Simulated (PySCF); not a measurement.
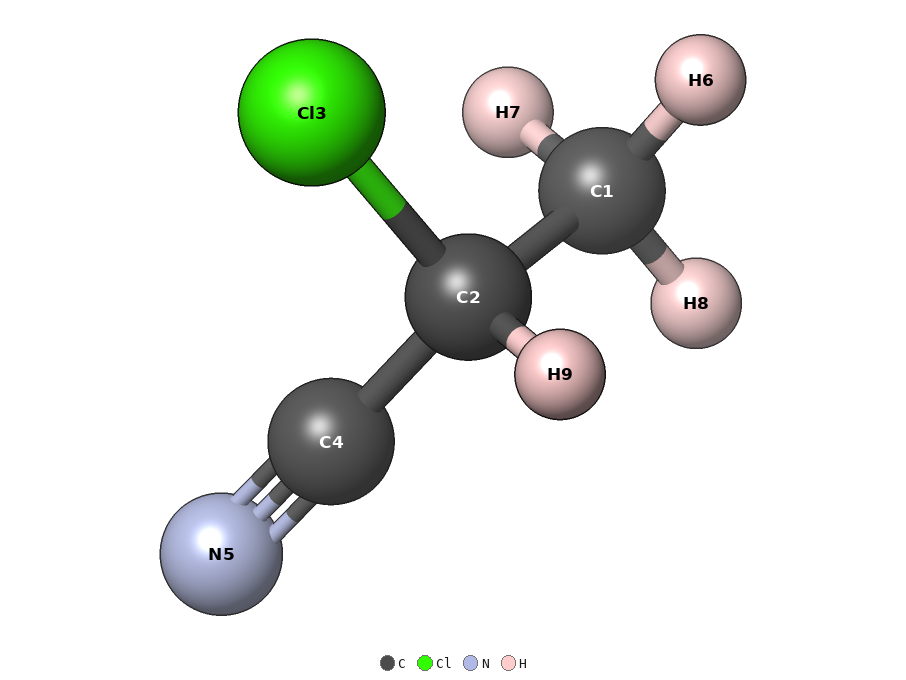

The geometry was computed by an optimisation with GFN2-xTB. No frequency run is at hand to confirm it as a minimum. Properties computed with B3LYP/pcJ-1 indirect spin-spin coupling, non-relativistic, gas phase (PySCF 2.14.0). Isotopes: 13C, 1H, 15N.

Give the spin–spin coupling constants of these pairs, with the number of bonds between them: C1/H8, C1/H6, C1/H7, C2/H9, C1/C4, C1/H9, C2/N5, C2/H8, C2/H7, C4/H7, C4/H6, N5/H9.

```
  pair  bonds apart  J (Hz)
C1, H8            1   134.1
C1, H6            1   140.3
C1, H7            1   142.2
C2, H9            1   167.4
C1, C4            2    −1.2
C1, H9            2    −3.4
C2, N5            2     3.2
C2, H8            2     2.1
C2, H7            2    −6.7
C4, H7            3     3.8
C4, H6            3    12.5
N5, H9            3    −1.5
```

Timing: the B3LYP/pcJ-1 indirect spin-spin coupling run behind this (9 atoms in its input) needed 30 s on one thread (processor not recorded).
